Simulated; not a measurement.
## Wannier-function calculation of BeAs₂C

System: BeAs₂C (R3m, 4 atoms in the cell).
Method: DFT, PBE, plane waves, PAW, no spin polarisation.

The structure was built on a prototype by a generator; it need not be a known phase. The geometry comes from this level: r2SCAN. It belongs to a series of runs on one base structure; here: loose tolerance.

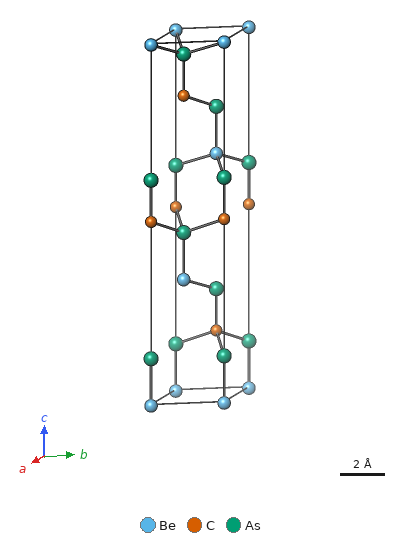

The structure as given in the input (ball-and-stick view of the cell 3 times as large as that of the calculation, set on its symmetry axes, seen slightly off an axis). An atom can appear more than once, as a periodic image.

**Key numbers**

```json
{"quantity": "outcome", "value": "converged"}
{"quantity": "space group (tolerance 0.01 Å)", "value": "R3m (160)"}
{"quantity": "electrons treated", "value": "36"}
{"quantity": "free energy", "value": "−10053.8329 eV"}
{"quantity": "total spread of the Wannier functions", "value": "22.911 Å²"}
{"quantity": "Fermi energy", "value": "10.157 eV"}
{"quantity": "band gap", "value": "none (metallic)"}
{"quantity": "hardware", "value": "4 threads of Arm Neoverse V1, 24 GiB of memory available, shared host"}
{"quantity": "wall time", "value": "6.3 s (CPU time 23 s)"}
{"quantity": "peak memory", "value": "0.44 GiB"}
```

**Notes**

Settings chosen away from the usual ones: loose tolerance.

**Input**
```yaml
crystal:
  lattice:
    - [1.7225393387, 0.9945085509, 5.7035420367]
    - [-1.7225393387, 0.9945085509, 5.7035420367]
    - [0.0, -1.9890171018, 5.7035420367]
  atoms:
    - { symbol: Be, position: [1.0038460895, 0.0038460895, 0.0038460895] }
    - { symbol: C, position: [0.4941354564, 0.4941354564, 0.4941354564] }
    - { symbol: As, position: [0.3786867564, 0.3786867564, 0.3786867564] }
    - { symbol: As, position: [0.8733316976, 0.8733316976, 0.8733316976] }
kpoints:
  mp_grid: { grid: [6, 6, 6] }
  band_path:
    path:
      - [[0.0, 0.0, 0.0], [-0.5, -0.5, -0.5], [-0.5, -0.1869358611876, -0.8130641388124]]
      - [[-0.1869358611876, 0.1869358611876, -0.5], [-3.126439728906e-17, 3.941459563235e-17, -0.5], [0.0, 0.0, 0.0], [-9.780927048079e-17, 0.3434679305938, -0.3434679305938]]
      - [[-0.3434679305938, 7.88291912647e-17, -0.6565320694062], [-0.5, 7.88291912647e-17, -0.5], [0.0, 0.0, 0.0]]
    npoints: 10
hamiltonian:
  xc: pbe
scf:
  occupations: { method: fermi_dirac, width: 0.02 }
  n_extra_bands: 6
output:
  forces: false
  stress: false
  eigenvalues: true
  wannier:
    kmesh: [6, 6, 6]
    projections:
      - { species: C, l: s, shell: 2 }
      - { species: C, l: p, shell: 2 }
      - { species: As, l: s, shell: 4 }
      - { species: As, l: p, shell: 4 }
    minimise: true
    write_hr: true
    conv_tol: 0.001
    max_iter: 1000
```

**File wannier.win**
```
! dft wannier90 interface
! projections by site (counted from 0) and shell: 1 2S, 1 2P, 2 4S, 3 4S, 2 4P, 3 4P
! states of the run's bands (counted from 1): combinations of 11-24
! their least projectability: 0.5582
num_bands = 12
num_wann  = 12
num_iter  = 2000
conv_tol = 1e-3
conv_window = 5
guiding_centres = true
ws_search_size = 3 2 2
write_hr = true

begin unit_cell_cart
Ang
       1.7225393387102492       0.9945085508940829             5.7035420367
      -1.7225393387102492       0.9945085508940829             5.7035420367
                      0.0       -1.989017101788165             5.7035420367
end unit_cell_cart

begin atoms_frac
Be              1.0038460895             0.0038460895             0.0038460895
C               0.4941354564             0.4941354564             0.4941354564
As              0.3786867564             0.3786867564             0.3786867564
As              0.8733316976             0.8733316976             0.8733316976
end atoms_frac

mp_grid = 6 6 6
```

Launched with:
```bash
dft run input.yaml --threads 4 --pin off --max-ram 3686MiB --backend cpu --events-out ev --progress --plain --runs-dir out
```

**Log**
```
basis.fft_grid_basis auto: the FFT boxes are laid along the combinations [[1, 0, -1], [0, 1, -1], [0, 0, 1]] of the cell's own vectors, 3.445, 3.445 and 6.040 Å long. The dense box has 24×24×45 points. Along the cell's own vectors, as sized, it would have 45×45×45, 3.52 times as many. Of the 6 symmetry operations that the crystal satisfies within crystal.symmetry.tolerance (time reversal apart; of a slab, those that keep its plane) the dense box along the cell's own vectors carries 6, and the one as laid loses 4 of those. basis.fft_grid_basis: typed keeps the cell's own vectors: state it where this run's energies or levels are differenced outside the engine with another run's, or held beside a run that keeps those vectors.
scf.n_extra_bands = 6 over 18 filled bands (N_el = 36.0): the run solves 24 bands
Engine: dft, aarch64-unknown-linux-gnu
Pseudopotentials: kind: paw
Pseudopotential: Be, paw, valence charge 2, recommended cutoff 420 eV (normal), Be.paw
Pseudopotential: C, paw, valence charge 4, recommended cutoff 420 eV (normal), C.paw
Pseudopotential: As, paw, valence charge 15, recommended cutoff 420 eV (normal), As.paw
Functional definition: PBE
  parameter kappa = 0.804
  parameter beta = 0.06672455060314922
  exchange = pbe_x(kappa = kappa, mu = beta*pi^2/3)
  correlation = pbe_c(beta = beta)
Crystal: 4 atoms, lattice volume = 58.624 Å³
Basis set: ecut = 420 eV, 1123 PW (Γ), FFT grids on a1−a3, a2−a3, a3
Bands: 24, of which v1, the nominal top of the filled ones, is band 18 counted from 1 (17 counted from 0)
Symmetry: 6 space group operations
Space group: R3m (ITA 160), of the structure as read, at distance tolerance 3.9e-5 Å
k-points: 32 of 216 (time reversal used)
Non-local potential: Be, projectors of the file, l = 0: 2, l = 1: 2, l = 2: 1
Non-local potential: C, projectors of the file, l = 0: 2, l = 1: 2, l = 2: 1
Non-local potential: As, projectors of the file, l = 0: 2, l = 1: 2, l = 2: 3, l = 3: 1
PAW form: soft (Blöchl's): semilocal exchange-correlation on the pseudo side does not see the compensation charge
PAW one-centre angular grid: Be, 110 points (default); XC on 64 Gauss nodes
PAW one-centre angular grid: C, 110 points (default); XC on 64 Gauss nodes
PAW one-centre angular grid: As, 590 points (default); XC on 64 Gauss nodes
Initial density: superposition of atomic densities (neutral atoms: chi_scale 0, normalization atom), corrected by the library's trained network
Initial wavefunctions: pseudopotential atomic-orbital guess
Functional: x = pbe(κ = 0.804, μ = 0.2195149727645171), c = pbe(β = 0.06672455060314922)
SCF iter   1: F=—  HF=-10053.836745 eV  |F-HF|=—  |Δ(HF+E_count)|=         —  Δρ=4.36e-3  dr2=1.92e-2  ethr=1.77e-3  ⟨swp⟩=6.4  Hψ=3727  notcnv=0
preconditioner: auto → none  [insulator: Δε(μ)=0.103 eV  Ē_g=10.790 eV  σ=0.020 eV  W_gap=0.60  n_scr=16 (ndim 8)  ℏωp=19.4 eV  f_vac=0.003  D(μ)=1.02/eV (n_scr^D=2)  ε∞_Penn≈4.2]
SCF iter   2: F=—  HF=-10053.832995 eV  |F-HF|=—  |Δ(HF+E_count)|=   3.75e-3  Δρ=1.66e-3  dr2=1.59e-3  ethr=5.32e-5  ⟨swp⟩=2.1  Hψ=1199  notcnv=0  defer=47
SCF iter   3: F=—  HF=-10053.832924 eV  |F-HF|=—  |Δ(HF+E_count)|=   7.14e-5  Δρ=6.12e-4  dr2=3.38e-4  ethr=4.42e-6  ⟨swp⟩=2.1  Hψ=1101  notcnv=0  defer=47
SCF iter   4: F=—  HF=-10053.832927 eV  |F-HF|=—  |Δ(HF+E_count)|=   2.77e-6  Δρ=1.87e-4  dr2=2.44e-5  ethr=9.39e-7  ⟨swp⟩=2.0  Hψ=872  notcnv=0  defer=47
SCF iter   5: F=—  HF=-10053.832930 eV  |F-HF|=—  |Δ(HF+E_count)|=   3.02e-6  Δρ=7.66e-5  dr2=1.74e-6  ethr=6.78e-8  ⟨swp⟩=2.0  Hψ=894  notcnv=0  defer=47
SCF iter   6: F=-10053.832932 eV  HF=-10053.832932 eV  |F-HF|=1.02e-7  |Δ(HF+E_count)|=   2.23e-6  Δρ=1.55e-5  dr2=7.89e-8  ethr=2.78e-10  ⟨swp⟩=5.9  Hψ=2884  notcnv=0
SCF 1 converged in 6 iterations: F = -10053.832932 eV  dr2 = 7.89e-8
  greatest PAW one-centre occupation: 0.999 electrons in one spin orbital (limit 2), on the As atom at site 3 (counted from 0), in its partial waves of l = 2
NSCF: frozen V_eff on 73 k-points
NSCF: frozen V_eff on 34 k-points
the Wannier pass solved 34 of the 216 points of its mesh, and has the states at the others by symmetry: states obtained by the crystal's operations at points that were solved too leave a residual of 2.44e-13 eV (read by the count's bands and the next), within 5.56e-6 eV
NSCF: frozen V_eff on 34 k-points
the Wannier pass solved 34 of the 216 points of its mesh, and has the states at the others by symmetry: states obtained by the crystal's operations at points that were solved too leave a residual of 3.00e-13 eV (read by the count's bands and the next), within 5.56e-6 eV
SCF converged after 6 iterations
Free energy (F): -10053.832932 eV
Harris-Foulkes:  -10053.832932 eV  (|F-HF|=1.02e-7)
Internal energy: -10053.831752 eV  (E = F + TS)
E sigma→0 (E₀):  -10053.832342 eV
Entropy (-TS):   -0.001181 eV (-0.295 meV/atom)
Fermi energy:    10.157253 eV
--- Per-component energies (eV) ---
  E_band       = -465.297434
  E_kinetic    = 312.220736
  E_local      = -3600.820338  (includes V_loc(G=0)·N_el)
  E_nonlocal   = -1307.690012
  E_hartree    = 1957.049091
  E_xc         = -225.244443
  E_vxc        = -237.633331  (∫ρ·V_xc dr)
  E_paw        = -3829.959495  (= ΣΔE_a)
  E_vpaw       = 454.526148  (= ΣTr[D̂ρ^β])
  E_aug_tail   = 0.000021  (compensation charges beyond the density's cutoff)
  E_ewald      = -3359.387311
  E_smearing   = -0.001181  (= −TS)
  E_closure    = 0.000000  (closes the sum)
  Σ components = -10053.832932   (vs F -10053.832932, Δ=0.00e0)
--- Band table (eV; the first three rows and the last of 32) ---
  k-point 0: bands = ["-26.9047", "-26.9047", "-26.8069", "-26.8069", "-26.7885", "-25.1741", "-25.1215", "-25.1215", "-25.0269", "-25.0269", "-5.9202", "-1.9534", "1.1069", "6.9376", "6.9376", "8.6865", "9.2950", "11.0542", "11.0542", "12.3901", "12.3901", "13.1594", "15.8147", "15.8147"]
  k-point 1: bands = ["-26.9049", "-26.9025", "-26.8078", "-26.8072", "-26.7872", "-25.1730", "-25.1222", "-25.1217", "-25.0267", "-25.0246", "-5.5465", "-1.7145", "1.2991", "4.9154", "6.4598", "8.1776", "9.1001", "10.0587", "10.5957", "12.3748", "13.4464", "13.6887", "15.4449", "17.1549"]
  k-point 2: bands = ["-26.9053", "-26.8981", "-26.8097", "-26.8077", "-26.7846", "-25.1708", "-25.1236", "-25.1222", "-25.0262", "-25.0199", "-4.4950", "-1.3199", "0.9902", "3.7867", "5.7315", "5.9892", "7.1328", "8.9542", "10.6837", "13.2281", "14.3256", "14.8165", "15.4540", "17.3954"]
  k-point 31: bands = ["-26.9047", "-26.9047", "-26.8069", "-26.8069", "-26.7885", "-25.1741", "-25.1215", "-25.1215", "-25.0269", "-25.0269", "-5.7446", "-2.8640", "3.5918", "5.5042", "6.9870", "6.9870", "9.6065", "10.4472", "10.4472", "13.2124", "13.2124", "13.6190", "16.2839", "16.2839"]
Wannier search: line search 1 of at most 1000: gauge-dependent spread (as the search counts it) 6.7670618 Å², largest recent change 2.3e0 Å² and fall left 1.7e-2 Å² against conv_tol 1.0e-3 Å², 0 stops escaped
WARN: [file] 322 periodic images of 314 elements of H(R) lie 4.88e-4 to 1.95e-3 Å beyond their element's nearest image, near the 9.77e-4 Å window within which an element is shared among its images; whether they share it moves the interpolated H(k) by 4.7e-2 eV (Frobenius norm, root mean square over the Brillouin zone); at the model's own mesh points H(k) does not change
```
